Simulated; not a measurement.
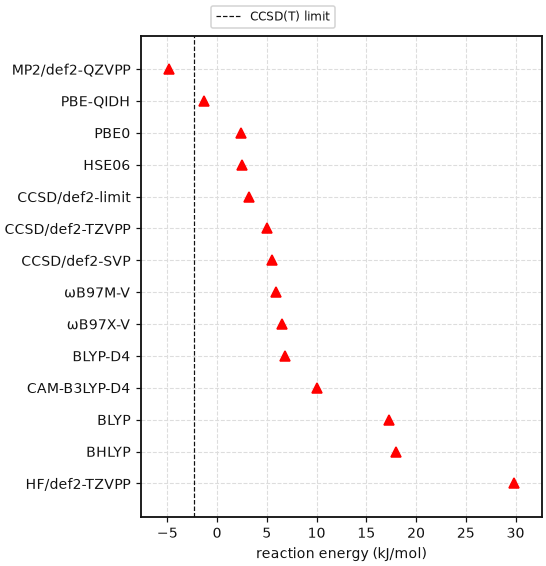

Electronic reaction energy of PH₃S (PS) + GaPH₄ ([PH2][GaH2]) → GaP₂H₅ (P[PH][GaH2]) + H₂S (S) (SMILES in brackets) at several levels (functionals in def2-TZVPP unless a basis is named), isolated molecules at PBE0-D4 triple-zeta geometries, minima by their frequencies, no zero-point or thermal terms. The line is frozen-core CCSD(T) at the basis limit (MP2 extrapolated from triple and quadruple zeta, plus CCSD(T) less MP2 in a smaller set). PBE-QIDH holds a correlation term that converges slowly with the basis, so part of the distance to the limit is basis error. No dispersion term is added to PBE-QIDH, PBE0, HSE06, BLYP and BHLYP. The distance of MP2/def2-QZVPP, CCSD/def2-TZVPP and CCSD/def2-SVP to the limit includes basis error.

Which level comes closest to the line (CCSD(T) limit), and which misses most?

Closest PBE-QIDH (−1.3 kJ/mol), against −2.3 kJ/mol; farthest HF/def2-TZVPP (29.8 kJ/mol).

Give the values.

```tsv
level	kJ/mol	less CCSD(T) limit
MP2/def2-QZVPP	−4.9	−2.5
PBE-QIDH	−1.3	1.0
PBE0	2.4	4.8
HSE06	2.5	4.8
CCSD/def2-limit	3.2	5.5
CCSD/def2-TZVPP	5.0	7.4
CCSD/def2-SVP	5.5	7.9
ωB97M-V	5.9	8.2
ωB97X-V	6.5	8.8
BLYP-D4	6.8	9.1
CAM-B3LYP-D4	10.1	12.4
BLYP	17.3	19.7
BHLYP	17.9	20.3
HF/def2-TZVPP	29.8	32.2
CCSD(T) limit	−2.3	0.0
```

Note: no scalar relativity up to krypton; outer-core shells are correlated without core-valence functions, which makes the correlated values less sure.
